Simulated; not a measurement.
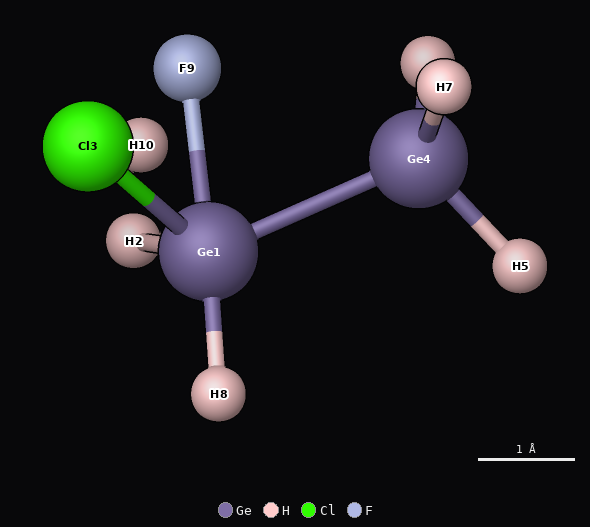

The input geometry (ball-and-stick view, seen at a tilt; atoms are numbered from 1 in the order of the input). Sticks mark near contacts. Bond lengths as drawn: Cl–Ge 2.22 Å, F–Ge 1.98 Å, Ge–Ge 2.40 Å and Ge–H 1.55 to 1.90 Å.

# Run report: Ge₂H₆ClF, geometry relaxation

The run: geometry relaxation of Ge₂H₆ClF. Method and program: RKS PBE0-D4/def2-mTZVP.

The input holds or restrains some coordinates. It belongs to a series of runs on one base structure; here: pulled along the bonds that form and break, towards end B. Figures and captions count atoms from 1; the log counts them from 0 in places.

The program's output:
```
The last accepted step is kept in [file] (removed where the run ends without a failure and the disk answers)
Engine: dft, aarch64-unknown-linux-gnu
Functional definition: PBE0
  parameter a = 0.25
  parameter kappa = 0.804
  parameter beta = 0.06672455060314922
  exchange = (1 - a)*pbe_x(kappa = kappa, mu = beta*pi^2/3) + a*exact_x
  correlation = pbe_c(beta = beta)
1307 factors; integrals over basis functions are off by at most 7.6e-4 eV
mean field evaluation 1: about -128348.2947 eV, gradient 4.6e1 eV
mean field evaluation 2: about -128331.7105 eV, gradient 1.1e2 eV
mean field evaluation 4: about -128351.3866 eV, gradient 5.3e0 eV
mean field evaluation 8: about -128351.4355 eV, gradient 7.0e-2 eV
mean field evaluation 16: about -128351.4355 eV, gradient 3.1e-5 eV
mean field -128351.43552168 eV, -4716.8282556939 hartree, gradient 3.1e-5 eV, S^2 0.000000; 0 other end points of the search recorded, 0 dependent functions left out
the calculation of the forces begins
reference -128351.43555477 eV, -4716.8282569099 hartree; 48, 48 occupied and 83, 83 virtual orbitals, 1307 factors
relax step   1: F+E_penalty+E_count = -128351.65940069 eV  Δ(F+E_penalty+E_count) = +0.000e0 eV  max|allowed force component| = 3.493e0 eV/Å  E_restraint = 21.29152146 eV  max|allowed force component, restraints' pulls added| = 2.417e1 eV/Å  Δτ_max = 0.0000 Å  (27 SCF iters, accepted)
  distance Ge 0 - F 8 = 1.9800 Å
  distance H 9 - H 1 = 1.0190 Å
  distance Ge 0 - H 1 = 1.9000 Å
  distance H 9 - F 8 = 1.4286 Å
these checks for a lower state are left out or cut short: starts, cluster_reference, orbital_swaps, neighbouring_geometries, increment
1307 factors; integrals over basis functions are off by at most 1.0e-3 eV
mean field -128351.96238999 eV, -4716.8476177474 hartree, gradient 1.6e-5 eV, S^2 0.000000; 0 other end points of the search recorded, 0 dependent functions left out
[... from here on the field's lines of each further geometry are left out, up to the last ...]
relax step   2: F+E_penalty+E_count = -128352.17200548 eV  Δ(F+E_penalty+E_count) = -5.126e-1 eV  max|allowed force component| = 2.343e0 eV/Å  E_restraint = 8.00897787 eV  max|allowed force component, restraints' pulls added| = 1.339e1 eV/Å  Δτ_max = 0.1950 Å  (35 SCF iters, accepted)
relax step   3: F+E_penalty+E_count = -128352.57388614 eV  Δ(F+E_penalty+E_count) = -4.019e-1 eV  max|allowed force component| = 2.199e0 eV/Å  E_restraint = 1.46048078 eV  max|allowed force component, restraints' pulls added| = 6.919e0 eV/Å  Δτ_max = 0.1946 Å  (31 SCF iters, accepted)
relax step   4: F+E_penalty+E_count = -128353.41777591 eV  Δ(F+E_penalty+E_count) = -8.439e-1 eV  max|allowed force component| = 1.922e0 eV/Å  E_restraint = 0.14349539 eV  max|allowed force component, restraints' pulls added| = 1.009e0 eV/Å  Δτ_max = 0.1948 Å  (31 SCF iters, accepted)
relax step   5: F+E_penalty+E_count = -128354.12866546 eV  Δ(F+E_penalty+E_count) = -7.109e-1 eV  max|allowed force component| = 1.540e0 eV/Å  E_restraint = 0.10821180 eV  max|allowed force component, restraints' pulls added| = 8.145e-1 eV/Å  Δτ_max = 0.1950 Å  (30 SCF iters, accepted)
relax step   6: F+E_penalty+E_count = -128354.65393471 eV  Δ(F+E_penalty+E_count) = -5.253e-1 eV  max|allowed force component| = 1.214e0 eV/Å  E_restraint = 0.09709929 eV  max|allowed force component, restraints' pulls added| = 9.483e-1 eV/Å  Δτ_max = 0.1953 Å  (30 SCF iters, accepted)
relax step   7: F+E_penalty+E_count = -128355.01611385 eV  Δ(F+E_penalty+E_count) = -3.622e-1 eV  max|allowed force component| = 8.472e-1 eV/Å  E_restraint = 0.08613449 eV  max|allowed force component, restraints' pulls added| = 7.808e-1 eV/Å  Δτ_max = 0.1949 Å  (30 SCF iters, accepted)
relax step   8: F+E_penalty+E_count = -128355.19491067 eV  Δ(F+E_penalty+E_count) = -1.788e-1 eV  max|allowed force component| = 1.031e0 eV/Å  E_restraint = 0.07391216 eV  max|allowed force component, restraints' pulls added| = 5.365e-1 eV/Å  Δτ_max = 0.1998 Å  (30 SCF iters, accepted)
relax step   9: F+E_penalty+E_count = -128355.29998298 eV  Δ(F+E_penalty+E_count) = -1.051e-1 eV  max|allowed force component| = 1.035e0 eV/Å  E_restraint = 0.06462003 eV  max|allowed force component, restraints' pulls added| = 2.928e-1 eV/Å  Δτ_max = 0.2000 Å  (29 SCF iters, accepted)
the calculation of the forces begins
reference -128355.13630208 eV, -4716.9642568651 hartree; 48, 48 occupied and 83, 83 virtual orbitals, 1307 factors
relax step  10: F+E_penalty+E_count = -128355.32624005 eV  Δ(F+E_penalty+E_count) = -2.626e-2 eV  max|allowed force component| = 1.105e0 eV/Å  E_restraint = 0.05416429 eV  max|allowed force component, restraints' pulls added| = 7.759e-2 eV/Å  Δτ_max = 0.2000 Å  (28 SCF iters, accepted)
  distance Ge 0 - F 8 = 1.7106 Å
  distance H 9 - H 1 = 0.7090 Å
  distance Ge 0 - H 1 = 2.7638 Å
  distance H 9 - F 8 = 2.1293 Å
1307 factors; integrals over basis functions are off by at most 2.1e-3 eV
mean field evaluation 96: about -128355.1363 eV, gradient 3.5e-4 eV
```

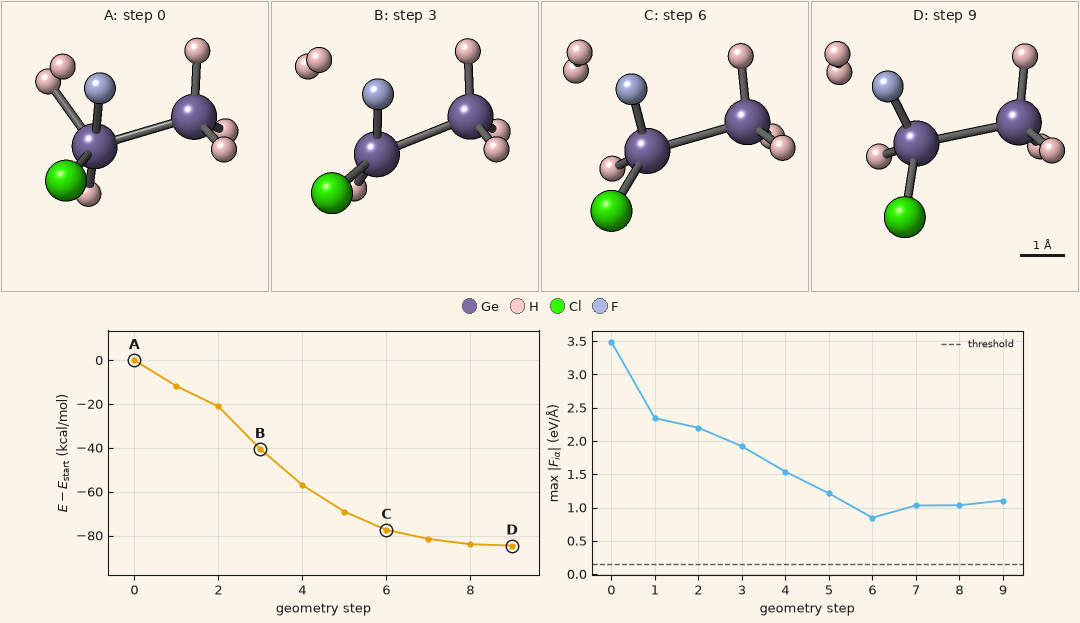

Frames of the restrained relaxation (ball-and-stick view, seen at a tilt) above the curves, on which the letters mark them (the first geometry is step 0 here and step 1 in the log).

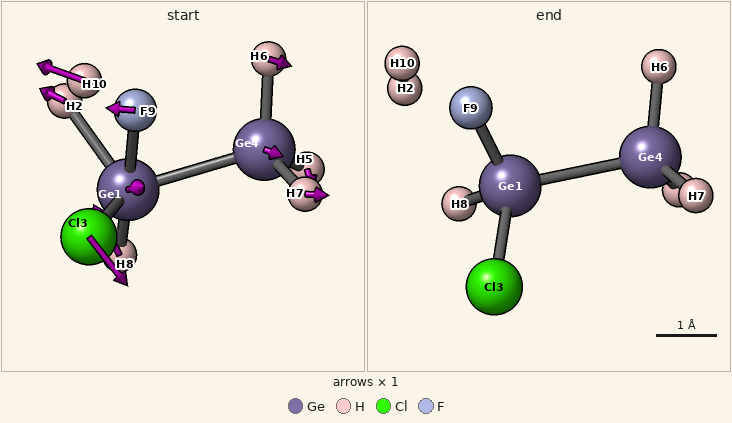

Before (left) and after (right) the restrained relaxation, at one scale (ball-and-stick view, seen at a tilt). The pink arrows give the displacements, at true length. The largest moves after the best rigid fit, 1.08 Å, are those of Cl3 and H10. By element the largest moves are H 1.08 Å, Cl 1.08 Å, Ge 0.60 Å, F 0.52 Å. Among the contacts that change: Ge1–H2 1.900 → 2.764 Å, H2–H10 1.019 → 0.709 Å, Ge1–F9 1.980 → 1.711 Å, Ge1–Cl3 2.220 → 2.163 Å. New bonds form: H2–H10 (1.02 → 0.71 Å). Among the angles that change: H8–Ge1–F9 176.5° → 109.8°, Cl3–Ge1–F9 67.1° → 104.6°, Ge4–Ge1–F9 72.9° → 106.2°. The energy falls by 84.6 kcal/mol in 9 geometry steps. The largest force component goes from 3.5 to 1.1 eV/Å. (Atoms are counted from 1 in the order of the input.)

```
mean field -128355.13626642 eV, -4716.9642555549 hartree, gradient 2.4e-5 eV, S^2 0.000000; 1 other end points of the search recorded, 0 dependent functions left out
the calculation of the forces begins
reference -128355.13630208 eV, -4716.9642568651 hartree; 48, 48 occupied and 83, 83 virtual orbitals, 1307 factors
Total energy: -128355.32627570 eV, -4716.9712382672 hartree
Atom 0 at     0.305863     0.455311    -0.227594 Å, force    -0.477855    -0.319926    -1.104881 eV/Å
Atom 1 at    -0.068630    -0.259153     2.415830 Å, force    -0.981538    -1.051688    -0.035682 eV/Å
Atom 2 at     1.727210    -0.173050    -1.731983 Å, force    -0.006499     0.010736    -0.000791 eV/Å
Atom 3 at    -1.188098     2.139105    -1.138778 Å, force     0.015855    -0.017352     0.043876 eV/Å
Atom 4 at    -2.530975     1.493386    -1.507602 Å, force     0.002261    -0.008234    -0.001393 eV/Å
Atom 5 at    -1.389868     3.192936    -0.041995 Å, force    -0.034576     0.020674    -0.025926 eV/Å
Atom 6 at    -0.535511     2.755336    -2.380929 Å, force     0.004237     0.004225     0.016306 eV/Å
Atom 7 at    -0.263939    -0.843535     0.348627 Å, force    -0.006704    -0.027948     0.028219 eV/Å
Atom 8 at     1.252531     1.248897     0.955650 Å, force     0.691874     0.547970     0.458235 eV/Å
Atom 9 at     0.397718     0.233967     2.620873 Å, force     0.792944     0.841543     0.622039 eV/Å
Dipole moment:    -0.590414     0.076117    -0.040526 e Å
```

Trajectory as extended XYZ (Å, eV, eV/Å), 10 frames, from step=1 to step=10:
```
10
Properties=species:S:1:pos:R:3:forces:R:3 step=1 energy=-128351.65940
Ge    0.0000    0.0000    0.0000    1.0332   1.1889  -1.5075
H     0.0000    0.0000    1.9000    0.4876   0.5788  -0.3562
Cl    2.0935    0.0000   -0.7393   -0.0621  -2.3115  -1.2128
Ge   -1.1304    1.9584   -0.7992   -0.7595   0.4471  -0.1108
H    -2.6003    1.6043   -1.1405    0.0066   0.1319  -0.0929
H    -1.1048    3.0541    0.2968   -0.1132  -0.2310  -0.2273
H    -0.4177    2.4843   -2.0712   -0.0398  -0.1992   0.2331
H    -0.7300   -1.2648   -0.5162    0.3112  -0.7387   0.8160
F     1.0384    1.5660    0.6243   -0.4367   1.7049   3.4931
H     0.5576    0.8409    1.7574   -0.4274  -0.5711  -1.0346
10
Properties=species:S:1:pos:R:3:forces:R:3 step=2 energy=-128352.17201
Ge    0.0469    0.0748   -0.1688    1.2717   1.0339  -1.0018
H     0.0355    0.0515    2.0847    0.3581   0.4935  -0.1170
Cl    2.1091   -0.0308   -0.7655    0.5665  -2.3434  -1.5694
Ge   -1.1433    1.9712   -0.8057   -0.8671   1.0504  -0.4613
H    -2.6024    1.6060   -1.1425   -0.1228   0.0941  -0.1297
H    -1.1066    3.0523    0.2947   -0.1157  -0.2292  -0.1654
H    -0.4178    2.4823   -2.0692   -0.1017  -0.0374   0.0966
H    -0.7217   -1.2690   -0.5069    0.6026  -0.2498   1.0556
F     1.0313    1.5863    0.5322   -0.8713   1.2649   1.8542
H     0.4754    0.7186    1.8593   -0.7203  -1.0770   0.4383
10
Properties=species:S:1:pos:R:3:forces:R:3 step=3 energy=-128352.57389
Ge    0.1137    0.1613   -0.3101   -0.0354  -0.4374  -0.5890
H     0.0428    0.0624    2.2228   -1.2791  -1.9431   0.8468
Cl    2.1337   -0.0808   -0.8051    1.3985  -2.1991  -1.7143
Ge   -1.1624    1.9992   -0.8206   -1.0488   1.1066  -0.7912
H    -2.6082    1.6075   -1.1459   -0.2319   0.0997  -0.1642
H    -1.1090    3.0494    0.2927   -0.1098  -0.1103  -0.0486
H    -0.4209    2.4847   -2.0719   -0.1508   0.2366  -0.1188
H    -0.7010   -1.2611   -0.4773    0.9604   0.4808   0.9832
F     1.0044    1.6056    0.4156   -0.5829   1.1534   2.0069
H     0.4133    0.6150    2.0119    1.0796   1.6129  -0.4108
10
Properties=species:S:1:pos:R:3:forces:R:3 step=4 energy=-128353.41778
Ge    0.1762    0.2334   -0.3942   -0.2865  -1.0207  -0.8571
H     0.0129    0.0155    2.3287   -1.2270  -1.7970   0.6919
Cl    2.1967   -0.2240   -0.9210    0.2680  -0.9650  -0.9713
Ge   -1.2155    2.0524   -0.8774   -0.5059   0.4500  -0.6704
H    -2.6467    1.6230   -1.1717   -0.3118   0.0989  -0.2128
H    -1.1253    3.0471    0.2849   -0.1339  -0.0873  -0.1049
H    -0.4429    2.5275   -2.1029   -0.2235   0.4703  -0.2855
H    -0.5996   -1.1983   -0.3904    0.8128   0.5159   0.8598
F     0.9534    1.5999    0.4106    0.4992   0.7437   1.9217
H     0.3970    0.5668    2.1455    1.1086   1.5911  -0.3713
10
Properties=species:S:1:pos:R:3:forces:R:3 step=5 energy=-128354.12866
Ge    0.2160    0.2821   -0.3985    0.0028  -0.6616  -0.9352
H    -0.0211   -0.0394    2.3433   -0.8906  -1.2677   0.3730
Cl    2.1901   -0.3211   -1.0451   -0.1487  -0.3649  -0.7445
Ge   -1.2516    2.0793   -0.9517   -0.1433   0.1174  -0.4629
H    -2.7001    1.6429   -1.2172    0.0132   0.0919  -0.1624
H    -1.1515    3.0331    0.2512   -0.1078  -0.0957  -0.1701
H    -0.4917    2.6130   -2.1660   -0.2941   0.3926  -0.2037
H    -0.4768   -1.1256   -0.2575    0.3754   0.2571   0.7982
F     1.0063    1.5451    0.5073    0.4314   0.4619   1.5396
H     0.3867    0.5337    2.2462    0.7615   1.0691  -0.0318
10
Properties=species:S:1:pos:R:3:forces:R:3 step=6 energy=-128354.65393
Ge    0.2690    0.3079   -0.3929   -0.1119  -0.5589  -1.0544
H    -0.0519   -0.0885    2.3288   -0.5968  -0.8443   0.2051
Cl    2.1740   -0.3602   -1.2076   -0.4257  -0.0094  -0.4205
Ge   -1.2445    2.0841   -1.0203    0.0703   0.0565  -0.3011
H    -2.6978    1.6470   -1.2600    0.0628  -0.0077  -0.1515
H    -1.1679    3.0129    0.2070   -0.0628  -0.0809  -0.1675
H    -0.5547    2.7124   -2.2334   -0.2438   0.2323  -0.1240
H    -0.4140   -1.0603   -0.0845    0.3162   0.2409   0.6011
F     1.0284    1.4890    0.6139    0.5449   0.3405   1.2135
H     0.3658    0.4989    2.3610    0.4467   0.6310   0.1993
10
Properties=species:S:1:pos:R:3:forces:R:3 step=7 energy=-128355.01611
Ge    0.2890    0.3524   -0.3733   -0.0266  -0.7117  -0.8456
H    -0.0779   -0.1298    2.3240   -0.6166  -0.8472   0.1354
Cl    2.0958   -0.3527   -1.3589   -0.3765   0.0965  -0.3292
Ge   -1.2315    2.1010   -1.0847    0.0988   0.0171  -0.0840
H    -2.6727    1.6229   -1.3133    0.0712  -0.0397  -0.1150
H    -1.1801    3.0049    0.1607   -0.0584   0.0054  -0.1432
H    -0.6130    2.7916   -2.3021   -0.1364   0.0932  -0.0625
H    -0.3336   -1.0032    0.0836    0.1920   0.3923   0.2929
F     1.1000    1.4069    0.7226    0.4164   0.3614   0.8105
H     0.3302    0.4492    2.4536    0.4362   0.6328   0.3406
10
Properties=species:S:1:pos:R:3:forces:R:3 step=8 energy=-128355.19491
Ge    0.2952    0.4122   -0.3030   -0.1903  -0.2967  -1.0308
H    -0.0576   -0.2691    2.3554   -0.6845  -0.9348   0.1550
Cl    1.9748   -0.3174   -1.4551   -0.1868   0.0979  -0.2352
Ge   -1.2211    2.1256   -1.1168    0.1240  -0.0684  -0.0883
H    -2.6325    1.5797   -1.3716    0.0346  -0.0150  -0.0691
H    -1.2414    3.1166    0.0556   -0.0482   0.0196  -0.0570
H    -0.6051    2.7645   -2.3640   -0.0900   0.0536  -0.0546
H    -0.2993   -0.8854    0.2414   -0.0249  -0.0431   0.2395
F     1.1327    1.4132    0.8141    0.5003   0.4121   0.7470
H     0.3607    0.3033    2.4563    0.5657   0.7748   0.3934
10
Properties=species:S:1:pos:R:3:forces:R:3 step=9 energy=-128355.29998
Ge    0.3005    0.4485   -0.2508   -0.2505  -0.3259  -1.0160
H    -0.0360   -0.3011    2.3901   -0.8102  -1.0346   0.0542
Cl    1.8421   -0.2600   -1.5933   -0.1173   0.0967  -0.1167
Ge   -1.2040    2.1376   -1.1386   -0.0075   0.0772   0.0122
H    -2.5850    1.5419   -1.4552    0.0675  -0.0453  -0.0349
H    -1.3588    3.1931   -0.0297    0.0196  -0.0497  -0.0451
H    -0.5758    2.7688   -2.3860   -0.0218  -0.0145  -0.0142
H    -0.2835   -0.8481    0.3103   -0.0499  -0.0176   0.1259
F     1.2157    1.3175    0.9115    0.5071   0.4715   0.5131
H     0.3912    0.2447    2.5539    0.6631   0.8421   0.5215
10
Properties=species:S:1:pos:R:3:forces:R:3 step=10 energy=-128355.32624
Ge    0.3059    0.4553   -0.2276   -0.4779  -0.3199  -1.1049
H    -0.0686   -0.2592    2.4158   -0.9815  -1.0517  -0.0357
Cl    1.7272   -0.1731   -1.7320   -0.0065   0.0107  -0.0008
Ge   -1.1881    2.1391   -1.1388    0.0159  -0.0174   0.0439
H    -2.5310    1.4934   -1.5076    0.0023  -0.0082  -0.0014
H    -1.3899    3.1929   -0.0420   -0.0346   0.0207  -0.0259
H    -0.5355    2.7553   -2.3809    0.0042   0.0042   0.0163
H    -0.2639   -0.8435    0.3486   -0.0067  -0.0279   0.0282
F     1.2525    1.2489    0.9556    0.6919   0.5480   0.4582
H     0.3977    0.2340    2.6209    0.7929   0.8415   0.6220
```

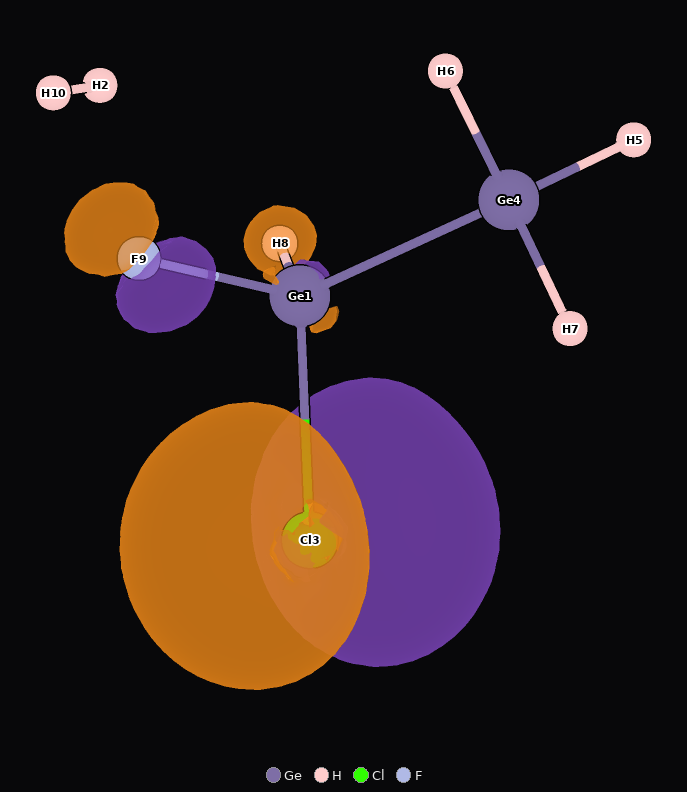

The HOMO−1 at ±0.1 Å⁻³ᐟ² (orange and purple are the two phases), seen at a tilt. Its energy is −9.23 eV.

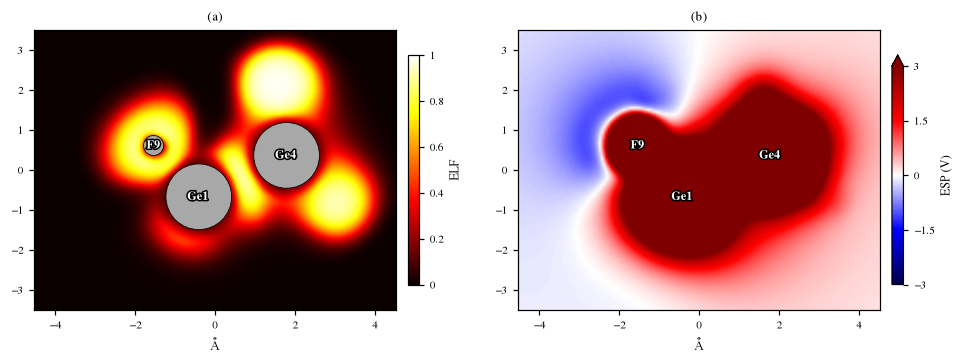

(a) ELF; (b) electrostatic potential on the plane of atoms Ge4, Ge1 and F9. Grey discs, where drawn, cover atomic cores. Ge–F (1.71 Å): the ELF peaks at about 0.80 in the valence shell of F, 0.5 Å from its nucleus, and is about 0.25 at the midpoint.

This output came from the following input.

Input file:
```yaml
crystal:
  periodic: [false, false, false]
  atoms:
    - { symbol: Ge, position_ang: [0.0, 0.0, 0.0] }
    - { symbol: H, position_ang: [0.0, 0.0, 1.9] }
    - { symbol: Cl, position_ang: [2.0935, 0.0, -0.7393] }
    - { symbol: Ge, position_ang: [-1.1304, 1.9584, -0.7992] }
    - { symbol: H, position_ang: [-2.6003, 1.6043, -1.1405] }
    - { symbol: H, position_ang: [-1.1048, 3.0541, 0.2968] }
    - { symbol: H, position_ang: [-0.4177, 2.4843, -2.0712] }
    - { symbol: H, position_ang: [-0.73, -1.2648, -0.5162] }
    - { symbol: F, position_ang: [1.0384, 1.566, 0.6243] }
    - { symbol: H, position_ang: [0.5576, 0.8409, 1.7574] }
basis:
  gaussian: { orbitals: def2-mTZVP }
hamiltonian:
  xc: pbe0
  dispersion: d4
relax:
  f_tol: 0.15
  max_steps: 25
  restrain:
    - { distance: [0, 8], at: 1.68, k: 30.0 }
    - { distance: [9, 1], at: 0.66, k: 30.0 }
    - { distance: [0, 1], at: 2.75, k: 30.0 }
    - { distance: [9, 8], at: 2.12, k: 30.0 }
output:
  orbitals: {}
```

Command:
```bash
dft run input.yaml --threads 4 --pin off --max-ram 5120MiB --backend cpu --events-out ev --progress --plain --runs-dir out
```

Results in brief:

```tsv
quantity	value
outcome	converged under the restraints of the input
total energy	−128355.3263 eV
mean-field energy	−128355.1363 eV
largest force (length of the vector) at the end, held atoms and coordinates included	1.439 eV/Å
hardware	4 threads of Arm Neoverse V1, 24 GiB of memory available, shared host
wall time	34 s (CPU time 2.1 min)
peak memory	0.38 GiB
```
